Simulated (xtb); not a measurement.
# C10H8 (naphthalene): GFN2-xTB

We compute a structure relaxation of C10H8 (naphthalene). 

The calculation is run with xtb 6.7.1 later snapshot.

1 further run of the same task is left out (set aside as unsound or not needed).

### 1 The molecule

C10H8 has 18 atoms, charge 0, and is taken as a singlet. SMILES: `c1ccc2ccccc2c1`. All atoms were displaced at random from a relaxed shape. The run starts from this shape.

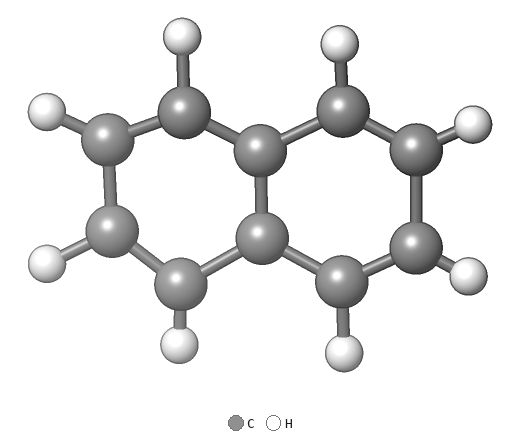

Viewed from a chosen angle; carbon grey, hydrogen white.

### 2 A structure relaxation at GFN2-xTB

input.inp

```
$opt
   engine=inertial
$end
```

start.xyz

```xyz
18
C10H8
C      1.45189000    -2.05454000     0.38392000
C      2.10256000    -1.12571000    -0.52010000
C      1.67266000     0.07828000    -0.97388000
C      0.30975000     0.41659000    -0.48604000
C     -0.31869000     1.65092000    -0.80399000
C     -1.48820000     2.06737000    -0.37879000
C     -2.26014000     1.08878000     0.53382000
C     -1.65944000    -0.00584000     0.87246000
C     -0.33813000    -0.44336000     0.39863000
C      0.34303000    -1.47967000     0.89469000
H      2.01205000    -2.87070000     0.72902000
H      3.15569000    -1.45084000    -0.89421000
H      2.12982000     0.59374000    -1.69475000
H      0.17364000     2.30850000    -1.62807000
H     -1.91997000     2.84555000    -0.65240000
H     -3.14864000     1.41222000     0.85366000
H     -2.11493000    -0.65150000     1.61085000
H     -0.24048000    -2.28872000     1.53682000
```

Command:

```console
xtb start.xyz --input input.inp --opt tight --gfn 2 -P 1 > xtb.out 2> xtb.err
```

The log of the run:

```text
* xtb version 6.7.1
[...]
          :  # basis functions                  48          :
[...]
          :  # electrons                        48          :
[...]
          :  Hamiltonian                  GFN2-xTB          :
[...]
          :  net charge                          0          :
          :  unpaired electrons                  0          :
[...]
   *** convergence criteria satisfied after 10 iterations ***
[...]
   *** GEOMETRY OPTIMIZATION CONVERGED AFTER 96 CYCLES ***
[...]
   *** convergence criteria satisfied after 3 iterations ***
[...]
         ::                     SUMMARY                     ::
         :::::::::::::::::::::::::::::::::::::::::::::::::::::
         :: total energy             -25.474380833207 Eh    ::
         :: gradient norm              0.000425129205 Eh/a0 ::
         :: HOMO-LUMO gap              3.250776669040 eV    ::
         ::.................................................::
         :: SCC energy               -25.981714136683 Eh    ::
         :: -> isotropic ES            0.001063757665 Eh    ::
         :: -> anisotropic ES          0.003281905089 Eh    ::
         :: -> anisotropic XC          0.017403712320 Eh    ::
         :: -> dispersion             -0.016654551021 Eh    ::
         :: repulsion energy           0.507333303476 Eh    ::
         :: add. restraining           0.000000000000 Eh    ::
         :: total charge              -0.000000000000 e     ::
         :::::::::::::::::::::::::::::::::::::::::::::::::::::
[...]
        24        2.0000           -0.3773780             -10.2690 (HOMO)
        25                         -0.2579141              -7.0182 (LUMO)
[...]
     #   Z          covCN         q      C6AA      α(0)
     1   6          2.916    -0.030    28.755     8.793
     2   6          2.916    -0.030    28.755     8.793
     3   6          2.918    -0.035    28.876     8.812
     4   6          2.988     0.013    27.715     8.636
     5   6          2.918    -0.035    28.875     8.812
     6   6          2.916    -0.030    28.755     8.793
     7   6          2.916    -0.030    28.755     8.793
     8   6          2.918    -0.035    28.875     8.812
     9   6          2.987     0.013    27.714     8.635
    10   6          2.918    -0.035    28.875     8.812
    11   1          0.926     0.029     2.601     2.522
    12   1          0.926     0.029     2.602     2.522
    13   1          0.926     0.030     2.587     2.515
    14   1          0.926     0.030     2.587     2.515
[...]
     #   Z sym  total        # sym  WBO       # sym  WBO       # sym  WBO
 ---------------------------------------------------------------------------
     1   6      3.993 --    10      1.558     2      1.320    11      0.971
     2   6      3.993 --     3      1.558     1      1.320    12      0.971
     3   6      3.992 --     2      1.558     4      1.280    13      0.969
                            10      0.119
     4   6      3.991 --     3      1.280     5      1.280     9      1.252
     5   6      3.992 --     6      1.558     4      1.280    14      0.968
                             8      0.118
     6   6      3.993 --     5      1.558     7      1.320    15      0.971
     7   6      3.993 --     8      1.558     6      1.320    16      0.971
     8   6      3.992 --     7      1.558     9      1.280    17      0.969
                             5      0.118
     9   6      3.991 --     8      1.280    10      1.280     4      1.252
    10   6      3.992 --     1      1.558     9      1.280    18      0.969
[...]
molecular dipole:
                 x           y           z       tot (Debye)
 q only:        0.000       0.000       0.000
   full:        0.001       0.001       0.001       0.003
molecular quadrupole (traceless):
[...]
          | TOTAL ENERGY              -25.474380833207 Eh   |
          | GRADIENT NORM               0.000425129205 Eh/α |
          | HOMO-LUMO GAP               3.250776669040 eV   |
           -------------------------------------------------
[...]
```

Standard error:

```text
normal termination of xtb
```

It took 0.78 s on 1 thread of Arm Neoverse V1, shared host.

The path in brief:

```
step  energy from the first frame kept (eV)
   0                                 0.0000
   4                                -1.9187
   8                                -2.1599
  12                                -2.2193
  16                                -2.2989
  20                                -2.3564
  24                                -2.4078
  28                                -2.4144
  32                                -2.4168
  36                                -2.4200
  40                                -2.4226
  44                                -2.4261
  48                                -2.4281
  52                                -2.4305
  56                                -2.4324
  60                                -2.4332
  64                                -2.4334
  68                                -2.4337
  72                                -2.4338
  76                                -2.4340
  80                                -2.4342
  84                                -2.4343
  88                                -2.4346
  92                                -2.4348
  96                                -2.4349
```

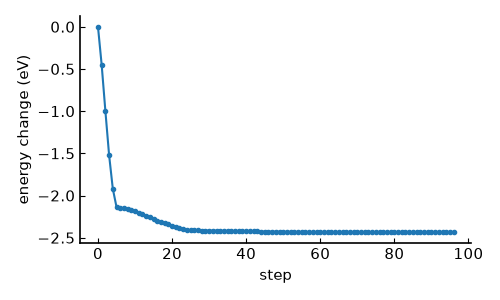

Energy along the run.

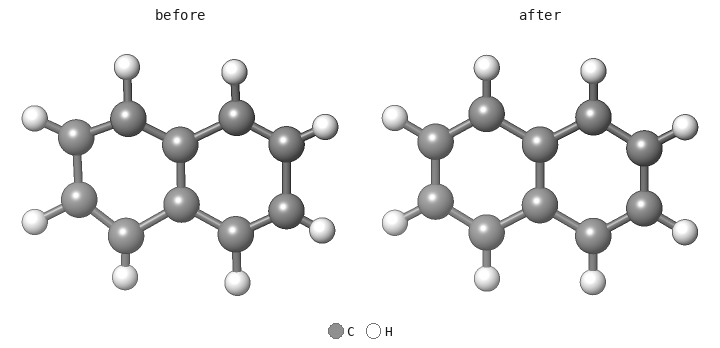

Before and after, at one scale.

After the run. Some bond lengths: C1–C2 1.404 Å, C2–C3 1.366 Å, C3–C4 1.410 Å, C4–C5 1.410 Å, C5–C6 1.366 Å, C6–C7 1.404 Å, C7–C8 1.367 Å, C4–C9 1.420 Å, C8–C9 1.411 Å, C1–C10 1.367 Å, C9–C10 1.411 Å, C1–H11 1.080 Å, C2–H12 1.080 Å, C3–H13 1.081 Å, C5–H14 1.081 Å, C6–H15 1.080 Å. Some angles: C1–C2–C3 120.3°, C2–C1–C10 120.4°, C2–C3–C4 120.7°, C3–C4–C5 122.1°, C3–C4–C9 119.0°, C5–C4–C9 119.0°, C4–C5–C6 120.7°, C5–C6–C7 120.3°, C6–C7–C8 120.4°, C7–C8–C9 120.7°.

### 3 Summary of results

Level: GFN2-xTB.

| quantity | value |
| --- | --- |
| total energy at the end | -25.47438 Eh |
| dipole moment | 0.00 D |
| HOMO energy | -10.27 eV |
| LUMO energy | -7.02 eV |
| HOMO–LUMO gap | 3.25 eV |
| dispersion energy | -43.73 kJ/mol |
| mean polarisability (D4 model) | 107.8 bohr³ |

What this shows: At the final geometry: Some bond lengths: C1–C2 1.404 Å, C2–C3 1.366 Å, C3–C4 1.410 Å, C4–C5 1.410 Å, C5–C6 1.366 Å, C6–C7 1.404 Å, C7–C8 1.367 Å, C4–C9 1.420 Å, C8–C9 1.411 Å, C1–C10 1.367 Å, C9–C10 1.411 Å, C1–H11 1.080 Å, C2–H12 1.080 Å, C3–H13 1.081 Å, C5–H14 1.081 Å, C6–H15 1.080 Å. Some angles: C1–C2–C3 120.3°, C2–C1–C10 120.4°, C2–C3–C4 120.7°, C3–C4–C5 122.1°, C3–C4–C9 119.0°, C5–C4–C9 119.0°, C4–C5–C6 120.7°, C5–C6–C7 120.3°, C6–C7–C8 120.4°, C7–C8–C9 120.7°. The optimisation took 96 steps and changed the energy by -2.435 eV.
